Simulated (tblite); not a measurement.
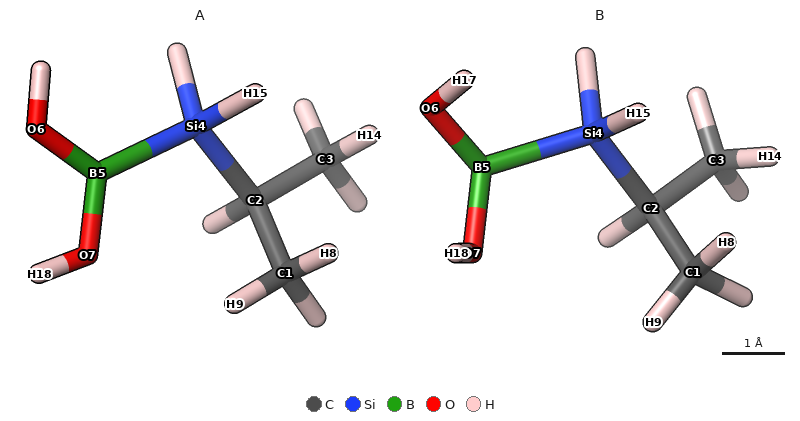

Two geometries of C$_{3}$H$_{11}$BO$_{2}$Si, drawn at one scale. One is the start of a relaxation, the other its converged end. The picture is a stick view, seen at a tilt.

Method: tblite, GFN2-xTB geometry optimisation, gas phase. 

**Which geometry has the lower energy?**

Structure A is the relaxed one. An H atom moves most after the best rigid fit: 0.60 Å. Largest moves by element: H 0.60 Å, B 0.59 Å, O 0.54 Å, C 0.15 Å, Si 0.14 Å. Among the contacts that change: B–O 1.473 → 1.349 Å, B–O 1.461 → 1.366 Å, C–Si 1.866 → 1.914 Å, C–H 1.126 → 1.089 Å. Bond angles that change, for instance: B–O–H 108.0° → 117.9°, Si–B–O 116.2° → 124.8°, B–Si–H 104.9° → 112.4°. Among other motions, groups turn about C–C by about 25°. The energy falls by 1.801 eV in 102 geometry steps.

Run time: the GFN2-xTB geometry optimisation behind this (18 atoms in its input) took 1.1 s (wall time) on one thread of Arm Neoverse N1, with a peak memory of 0.18 GiB. The host was shared with other jobs.
